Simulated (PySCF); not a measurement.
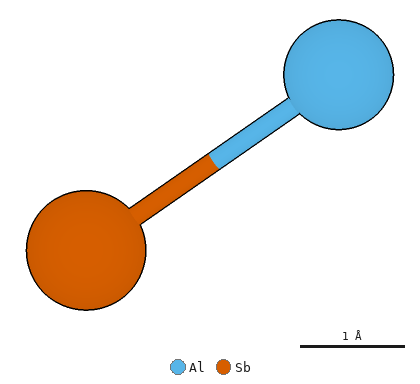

A diatomic species, drawn at its PBE0/3-21G (UKS) bond length. The species has charge +1 and is a spin quartet. Singly occupied orbitals: π↑↑ σ↑. Program: PySCF 2.14.0; non-relativistic.

Give the equilibrium distance, the harmonic wavenumber and the dissociation energy to ground-configuration atoms with PBE0/3-21G (UKS); PW91/3-21G (UKS).

The species is AlSb(+).

```
           level  r_e (Å)  ω_e (cm⁻¹)  D_e (eV)
PBE0/3-21G (UKS)    2.984         138      0.75
PW91/3-21G (UKS)    2.934         154      0.94
```
